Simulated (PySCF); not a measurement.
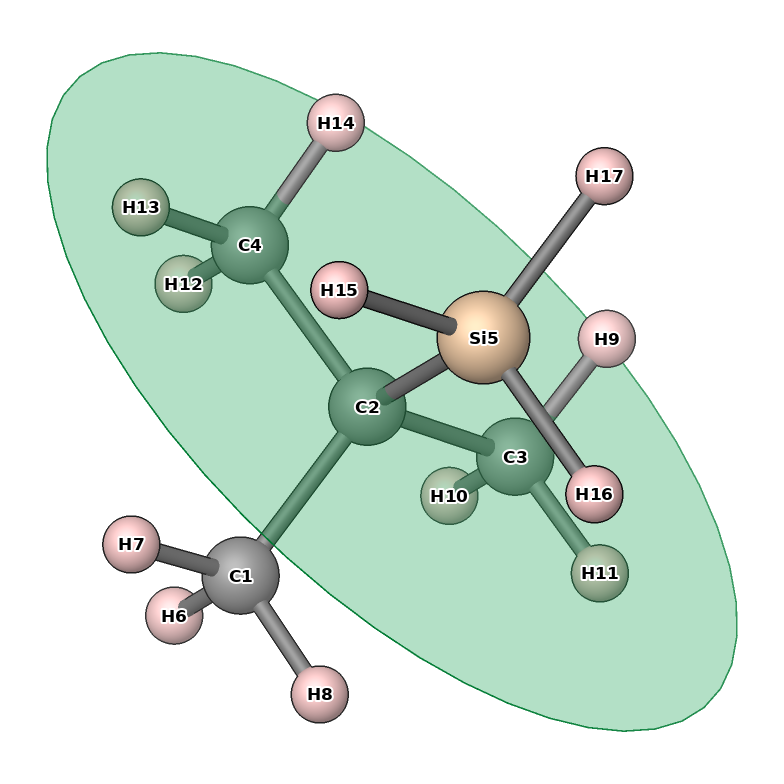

A disc through the centre of mass is drawn in. Atoms fade into the background with distance from the viewer. The computed structure is the end point of a GFN2-xTB optimisation. No frequency run is at hand to confirm it as a minimum.

Is the plane of the disc a mirror plane of the structure?

Answer. No. The point group is C3v, with 1 C3 axis and 3 mirror planes, and this plane isn't one of its mirror planes.

Time and hardware: the PBE0/pcSseg-1 NMR shielding run behind this (17 atoms in its input) took 15 s of wall time on one thread (processor not recorded).
